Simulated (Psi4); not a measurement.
**C$_{3}$H$_{3}$N: single-point calculation**

- system: C$_{3}$H$_{3}$N (Z-propargylimine)
- method: CCSD(T)/def2-SVPD, RHF (Psi4 1.11)

A bond length was changed on purpose from its optimised value.

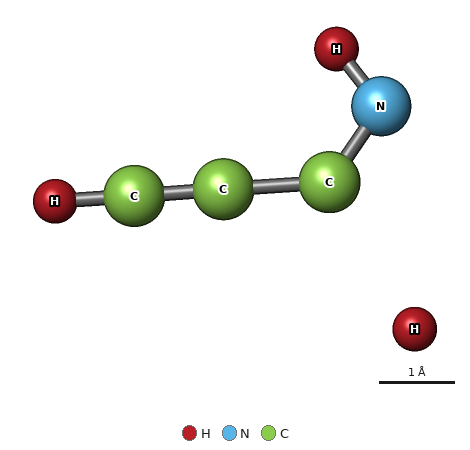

Fig. 1: The structure (ball-and-stick view, seen at a tilt). Sticks are drawn by distance; a stretched bond gets none, so the picture shows separate pieces.

### Input (calc.inp)
```
memory 2200 mb

molecule system {
  0 1
  H     -1.11170887    -5.13341078    -1.04242584
  N     -0.11225162    -4.17579207     0.30241665
  C     -0.20949693    -1.81442810    -0.10230599
  C     -1.51541106    -0.60201761    -2.13432849
  C     -2.60714364     0.43476173    -3.83570562
  H      1.97754170     0.93934506     2.76774957
  H     -3.57908648     1.33920355    -5.34828020
  units bohr
  symmetry c1
  no_reorient
  no_com
}

set puream true
set e_convergence 1e-09
set d_convergence 1e-08
set scf_type pk
set num_frozen_docc 4

e_tot, wfn = energy('ccsd(t)/def2-SVPD', return_wfn=True)
```

Launch command:
```bash
psi4 -i calc.inp -o calc.out -n 1
```

### The program's output
```
Psi4 1.11 release

   => Loading Basis Set <=

    Name: DEF2-SVPD
    Role: ORBITAL
    Keyword: BASIS

         ---------------------------------------------------------
                                   SCF
                              RHF Reference
                        1 Threads,   2098 MiB Core
         ---------------------------------------------------------

  ==> Geometry <==

    Molecular point group: c1
    Full point group: C1

    Geometry (in Bohr), charge = 0, multiplicity = 1:

       Center              X                  Y                   Z               Mass
    ------------   -----------------  -----------------  -----------------  -----------------
         H           -1.111708870000    -5.133410780000    -1.042425840000     1.007825032230
         N           -0.112251620000    -4.175792070000     0.302416650000    14.003074004430
         C           -0.209496930000    -1.814428100000    -0.102305990000    12.000000000000
         C           -1.515411060000    -0.602017610000    -2.134328490000    12.000000000000
         C           -2.607143640000     0.434761730000    -3.835705620000    12.000000000000
         H            1.977541700000     0.939345060000     2.767749570000     1.007825032230
         H           -3.579086480000     1.339203550000    -5.348280200000     1.007825032230

  Running in c1 symmetry.

  Rotational constants: A =      0.18832  B =      0.15123  C =      0.08387 [cm^-1]
  Rotational constants: A =   5645.75823  B =   4533.62025  C =   2514.46824 [MHz]
  Nuclear repulsion =   87.566409301507790

  Charge       = 0
  Multiplicity = 1
  Electrons    = 28
  Nalpha       = 14
  Nbeta        = 14

  ==> Algorithm <==

  SCF Algorithm Type is PK.
  DIIS enabled.
  MOM disabled.
  Fractional occupation disabled.
  Guess Type is SAD.
  Energy threshold   = 1.00e-09
  Density threshold  = 1.00e-08
  Integral threshold = 1.00e-12

  ==> Primary Basis <==

  Basis Set: DEF2-SVPD
    Blend: DEF2-SVPD
    Number of shells: 44
    Number of basis functions: 104
    Number of Cartesian functions: 112
    Spherical Harmonics?: true
    Max angular momentum: 2

  ==> Integral Setup <==

  Using in-core PK algorithm.
   Calculation information:
      Number of atoms:                   7
      Number of AO shells:              44
      Number of primitives:             74
      Number of atomic orbitals:       112
      Number of basis functions:       104

      Integral cutoff                 1.00e-12
      Number of threads:                 1

  Performing in-core PK
  Using 29817060 doubles for integral storage.
  We computed 469839 shell quartets total.
  Whereas there are 490545 unique shell quartets.

  ==> DiskJK: Disk-Based J/K Matrices <==

    J tasked:                  Yes
    K tasked:                  Yes
    wK tasked:                  No
    Memory [MiB]:             1573
    Schwarz Cutoff:          1E-12

  Minimum eigenvalue in the overlap matrix is 3.5549733713E-05.
  Reciprocal condition number of the overlap matrix is 4.6509452061E-06.
    Using symmetric orthogonalization.

  ==> Pre-Iterations <==

  SCF Guess: Superposition of Atomic Densities via on-the-fly atomic UHF (no occupation information).

   -------------------------
    Irrep   Nso     Nmo
   -------------------------
     A        104     104
   -------------------------
    Total     104     104
   -------------------------

  ==> Iterations <==

                        Total Energy        Delta E     RMS |[F,P]|

   @RHF iter SAD:  -168.17749679624092   -1.68177e+02   0.00000e+00
   @RHF iter   1:  -169.26176688504739   -1.08427e+00   3.75665e-03 ADIIS/DIIS
   @RHF iter   2:  -169.33662035990804   -7.48535e-02   2.40238e-03 ADIIS/DIIS
   @RHF iter   3:  -169.36856942539532   -3.19491e-02   4.97576e-04 ADIIS/DIIS
   @RHF iter   4:  -169.37092016565705   -2.35074e-03   2.11032e-04 ADIIS/DIIS
   @RHF iter   5:  -169.37149958118721   -5.79416e-04   7.11540e-05 DIIS
   @RHF iter   6:  -169.37163243053118   -1.32849e-04   4.29020e-05 DIIS
   @RHF iter   7:  -169.37167052818910   -3.80977e-05   2.15584e-05 DIIS
   @RHF iter   8:  -169.37168231169758   -1.17835e-05   1.02446e-05 DIIS
   @RHF iter   9:  -169.37168504695092   -2.73525e-06   4.46093e-06 DIIS
   @RHF iter  10:  -169.37168566785638   -6.20905e-07   1.76068e-06 DIIS
   @RHF iter  11:  -169.37168579706074   -1.29204e-07   6.74899e-07 DIIS
   @RHF iter  12:  -169.37168581305039   -1.59897e-08   2.07314e-07 DIIS
   @RHF iter  13:  -169.37168581413891   -1.08852e-09   3.39177e-08 DIIS
   @RHF iter  14:  -169.37168581415798   -1.90710e-11   8.15428e-09 DIIS
  Energy and wave function converged.

  ==> Post-Iterations <==

    Orbital Energies [Eh]
    ---------------------

    Doubly Occupied:

       1A    -15.612851     2A    -11.396983     3A    -11.290903
       4A    -11.287029     5A     -1.246795     6A     -1.064886
       7A     -0.883769     8A     -0.758432     9A     -0.729197
      10A     -0.555156    11A     -0.533670    12A     -0.441564
      13A     -0.418773    14A     -0.340790

    Virtual:

      15A     -0.018556    16A      0.068391    17A      0.089267
      18A      0.126361    19A      0.155544    20A      0.183076
      21A      0.208954    22A      0.209732    23A      0.245944
      24A      0.259748    25A      0.265967    26A      0.271465
      27A      0.306721    28A      0.309443    29A      0.325938
      30A      0.339172    31A      0.346016    32A      0.372636
      33A      0.388985    34A      0.395116    35A      0.397366
      36A      0.416851    37A      0.435563    38A      0.451649
      39A      0.456011    40A      0.478151    41A      0.485239
      42A      0.497986    43A      0.531365    44A      0.556546
      45A      0.558095    46A      0.584546    47A      0.595730
      48A      0.628122    49A      0.642997    50A      0.690717
      51A      0.707519    52A      0.723289    53A      0.781344
      54A      0.788229    55A      0.826486    56A      0.858155
      57A      0.870998    58A      0.945497    59A      1.020719
      60A      1.089186    61A      1.134633    62A      1.160328
      63A      1.205590    64A      1.233897    65A      1.235310
      66A      1.257161    67A      1.307738    68A      1.324017
      69A      1.362445    70A      1.452881    71A      1.476741
      72A      1.511440    73A      1.687805    74A      1.701450
      75A      1.731632    76A      1.774257    77A      1.809286
      78A      1.870156    79A      1.883605    80A      1.898997
      81A      1.933887    82A      1.945080    83A      1.972015
      84A      1.999795    85A      2.080344    86A      2.091135
      87A      2.175084    88A      2.263736    89A      2.299827
      90A      2.343635    91A      2.360110    92A      2.407183
      93A      2.515441    94A      2.593854    95A      2.642646
      96A      2.891541    97A      3.017730    98A      3.108129
      99A      3.270488   100A      3.295236   101A      3.443346
     102A      3.655349   103A      3.833176   104A      4.288417

    Final Occupation by Irrep:
              A
    DOCC [    14 ]
    NA   [    14 ]
    NB   [    14 ]

  @RHF Final Energy:  -169.37168581415798

   => Energetics <=

    Nuclear Repulsion Energy =             87.5664093015077896
    One-Electron Energy =                -400.7545922306156285
    Two-Electron Energy =                 143.8164971149498399
    Total Energy =                       -169.3716858141579849

Computation Completed

Properties will be evaluated at   0.000000,   0.000000,   0.000000 [a0]

Properties computed using the SCF density matrix

 Multipole Moments:

 ------------------------------------------------------------------------------------
     Multipole            Electronic (a.u.)      Nuclear  (a.u.)        Total (a.u.)
 ------------------------------------------------------------------------------------

 L = 1.  Multiply by 2.5417464519 to convert [e a0] to [Debye]
 Dipole X            :         28.7221376          -29.4913248           -0.7691872
 Dipole Y            :         44.1487136          -43.9755105            0.1732030
 Dipole Z            :         36.8035241          -37.9400805           -1.1365564
 Magnitude           :                                                    1.3832602

 ------------------------------------------------------------------------------------

	total time  =          3 seconds =       0.05 minutes
 MINTS: Wrapper to libmints.

   Calculation information:
      Number of threads:                 1
      Number of atoms:                   7
      Number of AO shells:              44
      Number of SO shells:              44
      Number of primitives:             74
      Number of atomic orbitals:       112
      Number of basis functions:       104

      Number of irreps:                  1
      Integral cutoff                 1.00e-12
      Number of functions per irrep: [ 104 ]

 OEINTS: Overlap, kinetic, potential, dipole, and quadrupole integrals
         stored in file 35.

      Computing two-electron integrals...done
      Computed 14250938 non-zero two-electron integrals.
        Stored in file 33.

	Wfn Parameters:
	--------------------
	Wavefunction         = CCSD_T
	Number of irreps     = 1
	Number of MOs        = 104
	Number of active MOs = 100
	AO-Basis             = NONE
	Semicanonical        = false
	Reference            = RHF
	Print Level          = 1

	IRREP	# MOs	# FZDC	# DOCC	# SOCC	# VIRT	# FZVR
	-----	-----	------	------	------	------	------
	 A	   104	    4	    10	    0	    90	    0
	Transforming integrals...
	IWL integrals will be deleted.
	(OO|OO)...
	Presorting SO-basis two-electron integrals.
	Sorting File: SO Ints (nn|nn) nbuckets = 1
	Constructing frozen core operators
	Starting first half-transformation.
	Sorting half-transformed integrals.
	First half integral transformation complete.
	Starting second half-transformation.
	Two-electron integral transformation complete.
	(OO|OV)...
	Starting second half-transformation.
	Two-electron integral transformation complete.
	(OO|VV)...
	Starting second half-transformation.
	Two-electron integral transformation complete.
	(OV|OO)...
	Starting first half-transformation.
	Sorting half-transformed integrals.
	First half integral transformation complete.
	Starting second half-transformation.
	Two-electron integral transformation complete.
	(OV|OV)...
	Starting second half-transformation.
	Two-electron integral transformation complete.
	(OV|VV)...
	Starting second half-transformation.
	Two-electron integral transformation complete.
	(VV|OO)...
	Starting first half-transformation.
	Sorting half-transformed integrals.
	First half integral transformation complete.
	Starting second half-transformation.
	Two-electron integral transformation complete.
	(VV|OV)...
	Starting second half-transformation.
	Two-electron integral transformation complete.
	(VV|VV)...
	Starting second half-transformation.
	Two-electron integral transformation complete.
	Frozen core energy     =   -184.93859966119996

	Size of irrep 0 of <ab|cd> integrals:     65.610 (MW) /    524.880 (MB)
	Total:                                    65.610 (MW) /    524.880 (MB)

	Size of irrep 0 of <ia|bc> integrals:      7.290 (MW) /     58.320 (MB)
	Total:                                     7.290 (MW) /     58.320 (MB)

	Size of irrep 0 of tijab amplitudes:       0.810 (MW) /      6.480 (MB)
	Total:                                     0.810 (MW) /      6.480 (MB)

	Nuclear Rep. energy          =     87.56640930150779
	SCF energy                   =   -169.37168581415798
	One-electron energy          =   -130.05292223348275
	Two-electron energy          =     58.05342677901604
	Reference energy             =   -169.37168581415887

	total time  =          7 seconds =       0.12 minutes
            **************************
            *                        *
            *        CCENERGY        *
            *                        *
            **************************

    Nuclear Rep. energy (wfn)     =   87.566409301507790
    SCF energy          (wfn)     = -169.371685814157985
    Reference energy    (file100) = -169.371685814158866

    Input parameters:
    -----------------
    Wave function   =     CCSD_T
    Reference wfn   =     RHF
    Brueckner       =     No
    Memory (Mbytes) =     2200.0
    Maxiter         =     50
    R_Convergence   =     1.0e-07
    E_Convergence   =     1.0e-09
    Restart         =     Yes
    DIIS            =     Yes
    AO Basis        =     NONE
    ABCD            =     NEW
    Cache Level     =     2
    Cache Type      =     LOW
    Print Level     =     1
    Num. of threads =     1
    # Amps to Print =     10
    Print MP2 Amps? =     No
    Analyze T2 Amps =     No
    Print Pair Ener =     No
    Local CC        =     No
    SCS-MP2         =     False
    SCSN-MP2        =     False
    SCS-CCSD        =     False

MP2 correlation energy -0.6045549764758534
                Solving CC Amplitude Equations
                ------------------------------
  Iter             Energy              RMS        T1Diag      D1Diag    New D1Diag    D2Diag
  ----     ---------------------    ---------   ----------  ----------  ----------   --------
     0        -0.604554976475853    0.000e+00    0.000000    0.000000    0.000000    0.239310
     1        -0.599252415688273    1.236e-01    0.015926    0.048268    0.048268    0.301093
     2        -0.626832278829208    6.854e-02    0.016287    0.052248    0.052248    0.350365
     3        -0.638990791201808    3.625e-02    0.021700    0.073241    0.073241    0.402247
     4        -0.638223103270635    1.145e-02    0.022346    0.077671    0.077671    0.410770
     5        -0.638444555341532    4.891e-03    0.022739    0.079986    0.079986    0.415779
     6        -0.638610831152177    2.183e-03    0.022929    0.081327    0.081327    0.417097
     7        -0.638577689450182    8.659e-04    0.022943    0.081540    0.081540    0.417163
     8        -0.638586818823533    3.599e-04    0.022940    0.081602    0.081602    0.417245
     9        -0.638601442836427    1.697e-04    0.022929    0.081570    0.081570    0.417282
    10        -0.638592451663538    9.001e-05    0.022923    0.081560    0.081560    0.417301
    11        -0.638597239841117    3.750e-05    0.022918    0.081552    0.081552    0.417318
    12        -0.638595521966581    1.529e-05    0.022918    0.081551    0.081551    0.417313
    13        -0.638595330832476    8.004e-06    0.022917    0.081550    0.081550    0.417313
    14        -0.638595494780929    3.100e-06    0.022917    0.081550    0.081550    0.417312
    15        -0.638595476686652    1.723e-06    0.022917    0.081550    0.081550    0.417312
    16        -0.638595475481969    6.055e-07    0.022917    0.081550    0.081550    0.417313
    17        -0.638595507409440    2.548e-07    0.022917    0.081551    0.081551    0.417313
    18        -0.638595507809418    1.003e-07    0.022917    0.081551    0.081551    0.417313
    19        -0.638595506270281    4.799e-08    0.022917    0.081551    0.081551    0.417313

    Iterations converged.

    Largest TIA Amplitudes:
              9   0         0.0390650011
              5   0        -0.0306912193
              9   6        -0.0276457549
              9  43        -0.0275343143
              7   0        -0.0243106824
              9  12         0.0221227191
              9  25        -0.0190746904
              9   4         0.0151624900
              9  24         0.0147351115
              9  47        -0.0144697830

    Largest TIjAb Amplitudes:
      9   9   0   0        -0.3468089082
      8   8   1   1        -0.0821361977
      5   9   0   0         0.0692578630
      9   5   0   0         0.0692578630
      6   6   1   1        -0.0634637517
      9   9   0   5        -0.0429546143
      9   9   5   0        -0.0429546143
      9   9   0  14         0.0362744888
      9   9  14   0         0.0362744888
      9   9   0  13        -0.0335452300

    SCF energy       (wfn)                    = -169.371685814157985
    Reference energy (file100)                = -169.371685814158866

    Opposite-spin MP2 correlation energy      =   -0.454295655797868
    Same-spin MP2 correlation energy          =   -0.150259320677986
    Singles MP2 correlation energy            =   -0.000000000000000
    MP2 correlation energy                    =   -0.604554976475853
      * MP2 total energy                      = -169.976240790634733

    Opposite-spin CCSD correlation energy     =   -0.513503081171283
    Same-spin CCSD correlation energy         =   -0.125092425098999
    Singles CCSD correlation energy           =    0.000000000000000
    CCSD correlation energy                   =   -0.638595506270281
      * CCSD total energy                     = -170.010281320429158

            **************************
            *                        *
            *        CCTRIPLES       *
            *                        *
            **************************

    Wave function   =    CCSD_T
    Reference wfn   =      RHF

    Nuclear Rep. energy (wfn)                =   87.566409301507790
    SCF energy          (wfn)                = -169.371685814157985
    Reference energy    (file100)            = -169.371685814158866
    CCSD energy         (file100)            =   -0.638595506270281
    Total CCSD energy   (file100)            = -170.010281320429158

    Number of ijk index combinations:              220
    Approx. words needed per explicit thread:         2916000
    Number of threads for explicit ijk threading:    1

    MKL num_threads set to 1 for explicit threading.

    (T) energy                                =   -0.040307447207760
      * CCSD(T) total energy                  = -170.050588767636896

    Psi4 run time: 0:00:36.71
```

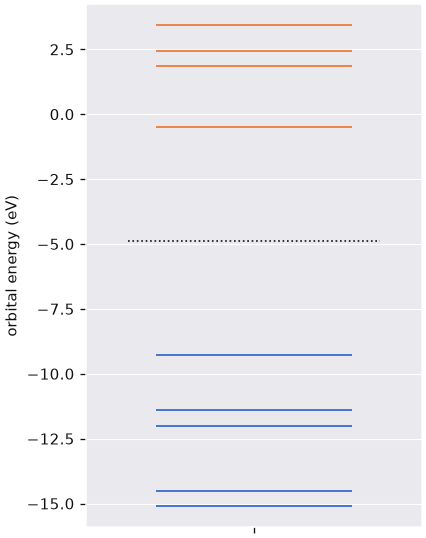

Fig. 2: Orbital energies near the frontier (SCF reference); the dotted line parts filled from empty levels, and levels within 0.02 eV of each other stand side by side. Highest filled −9.27 eV, lowest empty −0.50 eV, 8.77 eV apart.

### Results in brief

```csv
quantity,value
outcome,converged
total energy,−170.050589 hartree
SCF energy,−169.371686 hartree
MP2 energy,−169.976241 hartree
CCSD energy,−170.010281 hartree
correlation energy,−0.678903 hartree
(T) correction,−0.040307 hartree
basis functions,104
T1 diagnostic,0.023
HOMO of the SCF reference,−9.27 eV
LUMO of the SCF reference,−0.50 eV
hardware,"1 thread of Intel Xeon (Granite Rapids), 32 GiB of memory available, shared host"
wall time,38 s
peak memory,1.2 GiB
```

Further notes kept with the run: large T1.
